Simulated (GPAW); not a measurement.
## Interlayer exchange in Co2/Re(n)/Co2(0001) against spacer thickness

Two Co films of 2 layers are parted by n layers of Re. Aim: the sign and size of their coupling as n grows.

Calculated with GPAW 26.7.0; PBE; plane waves with GPAW's PAW setups, scalar-relativistic.

**1. The structure**

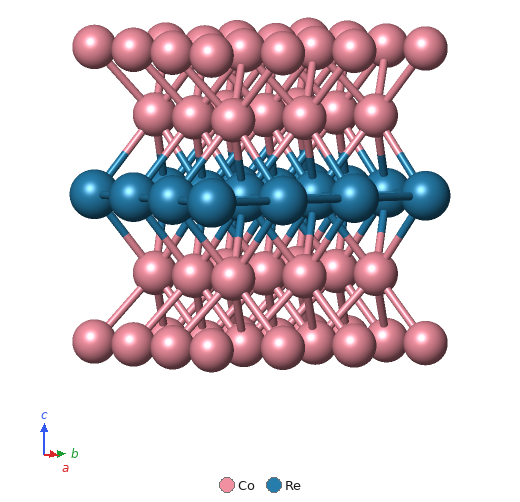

Start, viewed from the side, with the c axis up; cobalt pink, rhenium blue. 3×3×1 cells are drawn. Bonds to atoms that aren't drawn are left out. Some periodic images of atoms are drawn too.

The cell holds 5 atoms: 4 Co and 1 Re. Cell: a = 2.761 Å, b = 2.761 Å, c = 19.271 Å, α = 90.0°, β = 90.0°, γ = 120.0°. Model film: ideal sites on the in-plane mesh of the substrate or spacer, layer spacings from atomic volumes, unrelaxed, 12 Å of vacuum. Vacuum lies along c.

This is the thinnest of the films shown.

**2. The first case, n = 1**

This run shows input and output; the others differ in the layers and in the signs of the starting moments.

Input file order1.py:

```python
import json
import numpy as np
from ase import Atoms
from ase.parallel import paropen, parprint
from gpaw import GPAW

atoms = Atoms(['Co', 'Co', 'Re', 'Co', 'Co'],
    cell=[[2.761, 0.0, 0.0],
         [-1.3805, 2.391096, 0.0],
         [0.0, 0.0, 19.270726]],
    scaled_positions=[[0.0, 0.0, 0.311353],
         [0.333333, 0.666667, 0.398602],
         [0.0, 0.0, 0.5],
         [0.333333, 0.666667, 0.601398],
         [0.0, 0.0, 0.688647]],
    pbc=True,
    magmoms=[1.8, 1.8, 0.0, 1.8, 1.8])
atoms.calc = GPAW(mode={'name': 'pw', 'ecut': 450},
    xc='PBE',
    kpts={'size': (20, 20, 1), 'gamma': True},
    occupations={'name': 'fermi-dirac', 'width': 0.05},
    convergence={'density': 1e-05, 'energy': 1e-05},
    maxiter=200,
    mixer={'name': 'pulay', 'beta': 0.03, 'nmaxold': 8, 'weight': 100},
    symmetry={'tolerance': 1e-4},
    txt='order1.txt')
e = atoms.get_potential_energy(force_consistent=True)
res = {'free_energy': e, 'energy_sigma0': atoms.get_potential_energy(), 'fermi_energy': atoms.calc.get_fermi_level()}
res['moments'] = atoms.get_magnetic_moments().tolist()
res['total'] = atoms.get_magnetic_moment()
parprint('site moments (muB):', np.round(res['moments'], 3))
parprint(f"total moment: {res['total']:.3f} muB")
parprint(f'free energy: {e:.6f} eV')
atoms.calc.write('order1.gpw')
with paropen('results.json', 'w') as f:
    json.dump(res, f)
```

Launch:

```
$ OMP_NUM_THREADS=1 mpirun -n 4 gpaw python order1.py > order1.log
```

Numbers of over 12 decimals in the logs are rounded to 6 here.

The program printed:

```text
site moments (muB): [ 1.869  1.266 -0.135  1.266  1.869]
total moment: 6.063 muB
free energy: -41.156348 eV

--- order1.txt ---
Input parameters:
  mode=PW(ecut=450),
  convergence={'density': 1e-05, 'energy': 1e-05},
  kpts=MonkhorstPack(size=(20, 20, 1), gamma=True),
  maxiter=200,
  mixer=Pulay(name='pulay', nmaxold=8, beta=0.03, weight=100, sigma=0.015, g_ss=None),
  occupations=Occupations(name='fermi-dirac', width=0.05),
  symmetry=Symmetry(tolerance=0.0001),
  xc=XC(name='PBE')

Diagonalizing LCAO Hamiltonian
Converting LCAO to pw mode

       Co

        Co

       Re
        Co

       Co

Atoms  # Å, Bohr magnetons
|   | symbol |         x |        y |         z |    initial magnetic moments |
|---|--------|-----------|----------|-----------|-----------------------------|
| 0 |     Co |  0.000000 | 0.000000 |  5.999998 | ( 0.0000,  0.0000,  1.8000) |
| 1 |     Co | -0.000001 | 1.594065 |  7.681350 | ( 0.0000,  0.0000,  1.8000) |
| 2 |     Re |  0.000000 | 0.000000 |  9.635363 | ( 0.0000,  0.0000,  0.0000) |
| 3 |     Co | -0.000001 | 1.594065 | 11.589376 | ( 0.0000,  0.0000,  1.8000) |
| 4 |     Co |  0.000000 | 0.000000 | 13.270728 | ( 0.0000,  0.0000,  1.8000) |

Number of symmetries: 12

BZ-sampling:
  Number of BZ points: 400
  Number of IBZ points: 44

  Monkhorst-Pack size: [20, 20, 1]
  Monkhorst-Pack shift: [0.025, 0.025, 0.0]

Plane wave coefficients: 2782
Cutoff: 450.000000 eV

Spin-components: 2 (collinear spins)
Bands:           38
Projectors:      30
Spin-degeneracy: 1
Datatype:        complex128

Parallelization:
  kpt:    4
  domain: 1
  band:   1

Density:
  Valence electrons: 49.0
  Components: 2
  Grid points: [14 14 96]
  Charge: 0.0  # |e|

Potential:
  Grid points: [14 14 96]

[... setups left out ...]
Reference energy: -605298.395139  # eV

convergence criteria:
- Maximum integral of absolute [dens]ity change: 1e-05 electrons / valence electron
- Maximum [total energy] change in last 3 cyles: 1e-05 eV / valence electron
- Maximum integral of absolute [eigenst]ate change: 4e-08 eV^2 / valence electron
maximum number of iterations: 200

SCF iterations
|iter     |      energy | eigst |  dens |  magmom |
|---------|-------------|-------|-------|---------|
|iter:   1|       0s |  -42.710178 | +0.34 |       |  +7.2102|
|iter:   2|       3s |  -42.129497 | -1.27 | -0.91 |  +7.1607|
|iter:   3|       6s |  -41.551060 | -1.86 | -1.00 |  +7.0819|
|iter:   4|       9s |  -41.391258 | -2.53 | -1.10 |  +7.0464|
|iter:   5|      11s |  -40.993224 | -1.22 | -1.13 |  +6.8274|
|iter:   6|      14s |  -40.998854 | -2.48 | -1.31 |  +6.8280|
|iter:   7|      17s |  -41.003957 | -3.15 | -1.31 |  +6.8135|
|iter:   8|      19s |  -41.141499 | -1.64 | -1.31 |  +6.6634|
|iter:   9|      22s |  -41.203896 | -1.72 | -1.36 |  +6.4162|
|iter:  10|      25s |  -41.099105 | -1.20 | -1.48 |  +6.3924|
[... 45 iterations left out ...]
|iter:  56|     131s |  -41.130295c| -8.77c| -4.53 |  +6.0639|
|iter:  57|     133s |  -41.130295c| -8.86c| -4.53 |  +6.0638|
|iter:  58|     134s |  -41.130297c| -7.98c| -4.55 |  +6.0633|
|iter:  59|     135s |  -41.130297c| -8.23c| -4.77 |  +6.0632|
|iter:  60|     137s |  -41.130297c| -8.55c| -4.80 |  +6.0631|
|iter:  61|     138s |  -41.130297c| -8.57c| -4.84 |  +6.0629|
|iter:  62|     139s |  -41.130298c| -8.24c| -4.86 |  +6.0628|
|iter:  63|     141s |  -41.130298c| -8.59c| -4.98 |  +6.0628|
|iter:  64|     142s |  -41.130298c| -8.97c| -4.99 |  +6.0628|
|iter:  65|     143s |  -41.130298c| -8.53c| -5.04c|  +6.0627|

Converged in 65 steps
Energy contributions relative to reference atoms: (reference = -605298.395139)

Energy contributions:
  Kinetic:          36.681341
  Coulomb:         -32.662752
  Zero:              1.030035
  External:          0.000000
  Xc:              -46.152873
  Entropy:          -0.052099
  Spinorbit:         0.000000
  ----------------------------
  Free energy:     -41.156348
  Extrapolated:    -41.130298

dipole moment: (-16.054239, -18.853948, -0.000029)  # |e|*Ang

Total magnetic moment: (0.000000, 0.000000, 6.062739)

Local magnetic moments
|        x |        y |         z |
|----------|----------|-----------|
| 0.000000 | 0.000000 |  1.869041 |  # Co   0
| 0.000000 | 0.000000 |  1.265661 |  # Co   1
| 0.000000 | 0.000000 | -0.135072 |  # Re   2
| 0.000000 | 0.000000 |  1.265661 |  # Co   3
| 0.000000 | 0.000000 |  1.869041 |  # Co   4

Fermi level: 3.072
Eigenvalues  # (at kpt = [-0.000, -0.000, 0.000])
| band index |      eig [eV] | occ [0-1] |      eig [eV] | occ [0-1] |
|------------|---------------|-----------|---------------|-----------|
|          0 |       -38.966 |     1.000 |       -39.068 |     1.000 |
|        ... |               |           |               |           |
|         19 |         1.185 |     1.000 |         2.173 |     1.000 |
|         20 |         1.281 |     1.000 |         2.872 |     0.982 |
|         21 |         1.281 |     1.000 |         2.897 |     0.971 |
|         22 |         1.342 |     1.000 |         2.897 |     0.971 |
[...]
|         32 |         5.221 |     0.000 |         5.345 |     0.000 |
|         33 |         5.221 |     0.000 |         5.345 |     0.000 |
|         34 |         7.199 |     0.000 |         7.234 |     0.000 |
|        ... |               |           |               |           |
|         37 |        12.182 |     0.000 |        12.340 |     0.000 |

No gap
No difference between direct/indirect transitions
```

Run time: 2.5 min. Hardware: 4 MPI ranks of Intel Xeon at 2.60GHz (Ice Lake), shared host; peak memory 0.96 GiB; 10 min of CPU time.

Spin moment in the augmentation sphere by atom:

```csv
atom,spin moment in the augmentation sphere (μB)
Co1,1.87
Co2,1.27
Re3,-0.14
Co4,1.27
Co5,1.87
```

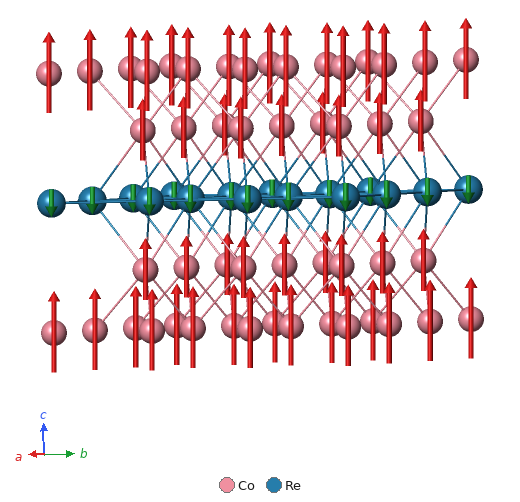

Spin moment in the augmentation sphere as arrows, the longest 1.87 μB. Up and down stand for the sign. Arrows give size and sign along the axis of quantisation, drawn up and down the page. Each arrow also spans its atom, so small moments look longer than they are. The two directions have two colours. Bonds to atoms that aren't drawn are left out. 3×3×1 cells are drawn. Some periodic images of atoms are drawn too.

**3. The series**

Both alignments use one cell and one 20×20×1 mesh; energies are free energies at a smearing of 0.05 eV. With an energy per area of −J m1·m2 for the films' unit vectors, J = (E_opposed − E_parallel) / 2A; A = 6.602 Å², and 1 meV/Å² is 16.022 mJ/m².

```csv
n,parallel (eV),opposed (eV),opposed less parallel (meV),J (mJ/m²),"Co moment at the interface, parallel (μB)","largest Re moment, parallel (μB)"
1,-41.1563,-41.1541,+2.20,+2.67,1.27,-0.14
2,-52.7317,-52.7235,+8.22,+9.97,1.38,-0.01
3,-64.4373,-64.4312,+6.12,+7.43,1.34,-0.09
4,-76.0624,-76.0681,-5.65,-6.86,1.33,-0.05
5,-87.7308,-87.7231,+7.75,+9.40,1.34,-0.07
6,-99.3644,-99.3663,-1.87,-2.27,1.32,-0.07
7,-111.0154,-111.0174,-2.00,-2.43,1.33,-0.07
8,-122.6612,-122.6625,-1.27,-1.54,1.32,-0.07
```

```
n = 5: J = +7.75 meV / (2 × 6.602 Å²) × 16.022 = +9.40 mJ/m²
```

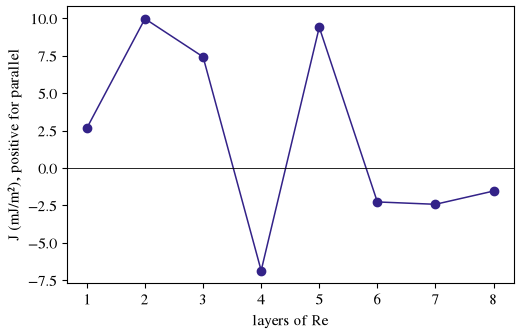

Coupling of the Co films against the thickness of the Re spacer.

**4. Outcome**

| Property | Result |
| --- | --- |
| strongest coupling | +9.97 mJ/m² at n = 2 |
| opposed alignment lower by over 1 meV at | n = 4, 6, 7, 8 |
| changes of sign among values over 1 meV | 3 |

What this shows: The films prefer opposed alignment at n = 4, 6, 7 and 8; the coupling is strongest at n = 2 and changes sign 3 times over the thicknesses shown. Differences under about 1 meV are not resolved: mesh and smearing were not tested, and they matter more as the spacer grows. Ideal, flat, unrelaxed interfaces usually couple far more strongly than grown samples. Spin–orbit coupling and non-collinear alignments are left out. In this two-layer stacking the registry of the two films alternates with odd and even n, which can add an alternation of its own.

[Logs and program files are shortened in this print: banners, set-up blocks, solver, clock and traceback lines can be left out without a mark of their own.]

[Logs are printed without paths, hosts, clocks, repeated set-up lines and the standing remarks that a program may print on its own settings, such as how far it seeks lower states.]

[Hosts, paths, dates, database ids (printed as entryN), source tags and the programs' standing remarks are cut or masked in the printed files.]

[Where a cell is said to come from a database of computed structures, the database is the Materials Project.]
